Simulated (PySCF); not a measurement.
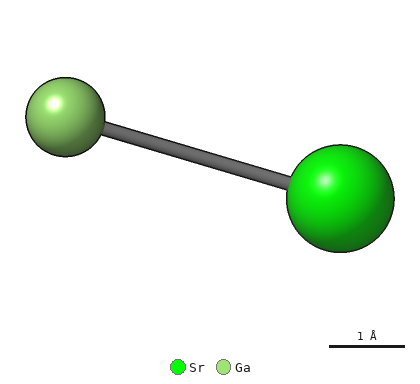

A diatomic species, drawn at its PBE/3-21G bond length. State: charge +1, singlet. Program: PySCF 2.14.0; non-relativistic.

Give the equilibrium distance, the harmonic wavenumber and the dissociation energy to ground-configuration atoms with BLYP/3-21G; CCSD/3-21G; HF/3-21G; LC-wPBE/3-21G; MP2/3-21G; PBE/3-21G; PBE0/3-21G; SCS-MP2/3-21G; r2SCAN/3-21G.

The species is GaSr⁺.

```
        level  r_e (Å)  ω_e (cm⁻¹)  D_e (eV)
   BLYP/3-21G    3.892          82      1.50
   CCSD/3-21G    4.026          79      1.16
     HF/3-21G    4.009          83      0.40
LC-wPBE/3-21G    3.825          97      0.90
    MP2/3-21G    4.010          81      0.90
    PBE/3-21G    3.855          87      1.50
   PBE0/3-21G    3.851          91      1.30
SCS-MP2/3-21G    4.027          79      0.96
 r2SCAN/3-21G    3.854          91      1.16
```

The run warned: spin symmetry breaks on the stretched side.
